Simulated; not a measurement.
## Abstraction of F: C4H9F + SnHF2 → C4H9 + SnHF3

Species: C4H9F (1-fluorobutane) `CCCCF`, singlet; SnHF2 `[F][SnH][F]`, doublet; C4H9 (1-butyl radical) `[CH2]CCC`, doublet; SnHF3 `[F][SnH]([F])[F]`, singlet. A radical takes F: the energy is the difference in strength between the C–F bond broken and the Sn–F bond made.

Shapes, held fixed at every level: PBE0-D4/def2-TZVP. Flexible molecules stand in one conformer, not always the lowest. Programs: an electronic-structure code. The zero-point and thermal change to 298 K, harmonic and unscaled (PBE0-D4/def2-TZVP), is -10.2 kJ/mol.

```csv
level,kind,ΔH(298 K) (kJ/mol)
MP2/def2-SVP,perturbation theory,-3.6
MP2/def2-TZVPP,perturbation theory,-9.0
HF/def2-TZVPP,Hartree–Fock,-31.5
SPW92/def2-TZVPP,LDA,+35.8
B3LYP-D4/def2-TZVPP,global hybrid,+5.4
BHLYP-D4/def2-TZVPP,global hybrid,-6.6
PBE0-D4/def2-TZVPP,global hybrid,+3.5
B2PLYP/def2-TZVPP,double hybrid,-2.8
```

B2PLYP/def2-TZVPP gives ΔH(298 K) = -2.8 kJ/mol; the levels span -31.5 to +35.8. That is about zero within the method's error. They disagree on the sign: 3 of 8 are positive. The median of the levels is -3.2. No measured value is set beside it here. Open shells run unrestricted. For atoms past krypton def2 sets carry core potentials with scalar relativity. Outer-core shells of Sn are correlated in most correlated rows, in sets that cover them unevenly.

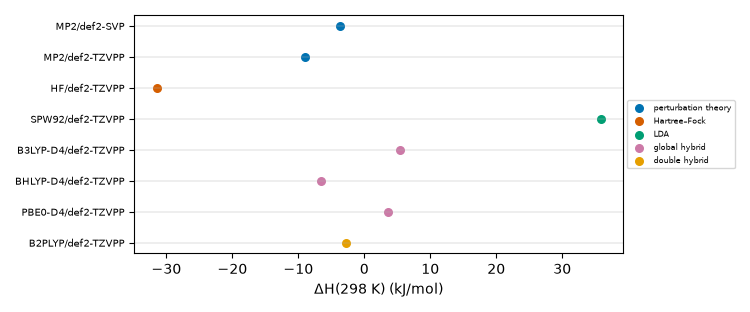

The values of the table, level by level.

Time and hardware: 32 timed runs behind this (inputs of 4 to 14 atoms) took 0.7 s to 5.5 min of wall time each (median 4.6 s), on 2 to 4 threads of Arm Neoverse V1 (where recorded), plus one NVIDIA H100 GPU for one of the runs. Some hosts and some GPUs were shared, so the times are rough. The program was a development build.
